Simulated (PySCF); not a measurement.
**C6H14Si3: density, localisation and related maps**

The calculation's input:

```
{"job": {"kind": "nmr", "xc": "PBE0", "basis": "pcSseg-1"}, "charge": 0, "multiplicity": 1}
C     -2.017418    -2.084428    -0.624044
C     -2.540026    -0.892684    -0.388216
C     -1.854407     0.393947    -0.651363
Si    -1.057931     1.080681     0.965295
Si    -0.174602     3.171490     0.479308
Si     0.404592    -0.540368     1.779148
C      1.702586    -0.829295     0.498544
C      2.523903    -0.996964    -0.367778
C      3.515764    -1.198232    -1.401495
H     -2.540202    -2.995738    -0.389048
H     -1.041643    -2.192162    -1.069868
H     -3.518286    -0.812543     0.069201
H     -2.562931     1.122824    -1.046575
H     -1.067168     0.254343    -1.393491
H     -2.195315     1.222287     1.907758
H      0.404554     3.780410     1.679500
H      0.904656     3.084556    -0.509278
H     -1.133036     4.146240    -0.053654
H      1.106354    -0.082114     2.990288
H     -0.178120    -1.854791     2.083420
H      3.832608    -0.236338    -1.805454
H      4.384289    -1.714585    -0.992305
H      3.097027    -1.799552    -2.208677
```

Run with:

```sh
OMP_NUM_THREADS=1 python probes_run.py task.json out
```

Geometry: GFN2-xTB.

These are results of PySCF 2.14.0, PBE0/pcSseg-1, SCF density, gas phase, non-relativistic, not measurements.

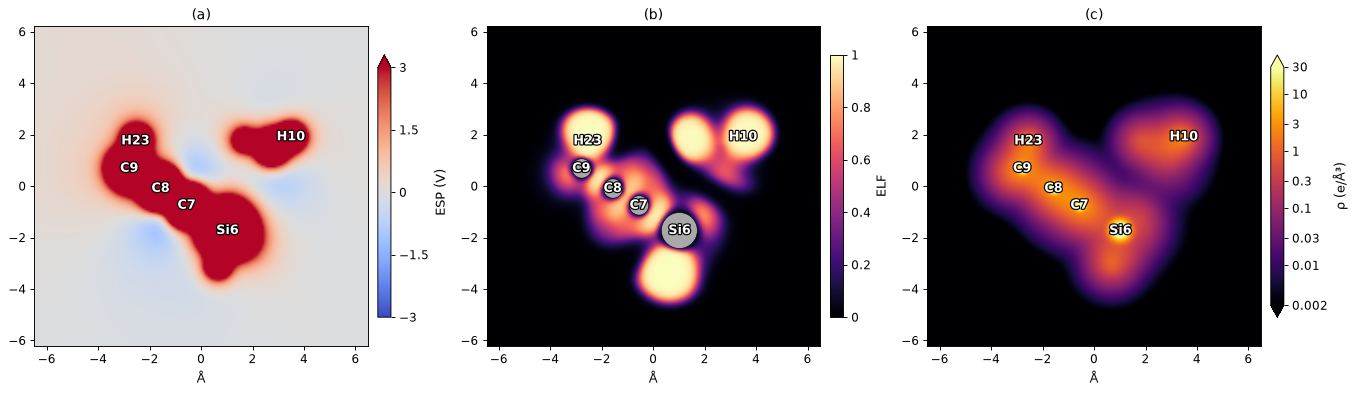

Figure 1. (a) electrostatic potential; (b) ELF; (c) total electron density on the plane of atoms C8, C9 and H23. Grey discs cover the atomic cores in the ELF map.

> Read the bonding off the picture.

The section cuts through Si, C and H sites. C–C (1.21 Å): ρ is about 2.7 e/Å³ halfway; the ELF peaks at about 0.85 between the atoms; a short, multiple covalent bond. C–Si (1.85 Å): ρ is about 0.92 e/Å³ halfway; the ELF peaks at about 0.95 between the atoms; localised, covalent bonding. C–H (1.09 Å): ρ is about 2 e/Å³ halfway; the ELF climbs to about 1 towards the hydrogen, as it does in any bond to H: an ordinary covalent bond to hydrogen. In this plane, outside the dense part of the molecule, the potential is most negative (−1.0 V) near C7.

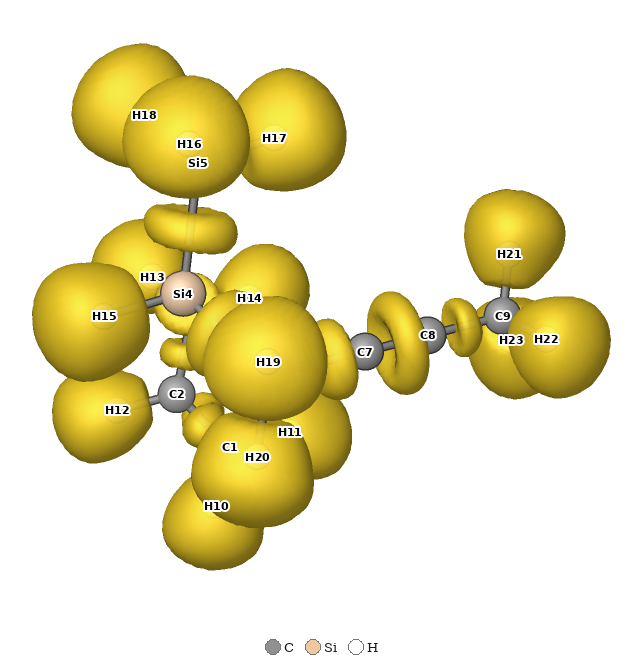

Figure 2. Isosurface of the electron localisation function at 0.8 (yellow), seen at a tilt. Only the valence region is drawn (cores and ρ < 0.01 e/Å³ removed).

> Where are the electrons localised?

At this value the surface marks out four regions between bonded C–C atoms (shared pairs), two regions between bonded C–Si atoms (shared pairs), two regions between bonded Si–Si atoms (shared pairs) and 14 regions around hydrogen nuclei.

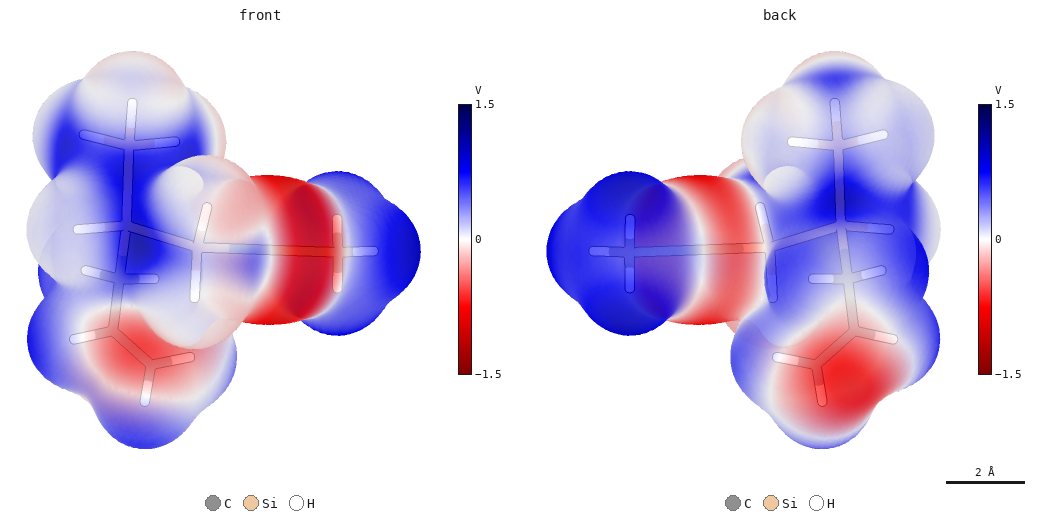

Figure 3. The molecular electrostatic potential painted on the density surface at 0.002 e/bohr³, seen from the front and from behind; the colour scale runs from red (negative) to blue (positive).

> Which sites attract a positive test charge, and which a negative one?

A positive charge is drawn to the negative regions and a negative charge to the positive ones. The most negative region (about −0.9 V) lies over C7 and C8, the most positive (about +1.0 V) over the H and Si atoms.

> What dipole moment does the calculation give?

Its dipole moment is 1.36 D.

Run time: the PBE0/pcSseg-1 NMR shielding run behind this (23 atoms in its input) needed 2.3 min of wall time on one thread of Arm Neoverse N1, with a peak memory of 1.1 GiB. The host was shared, so the time is rough.
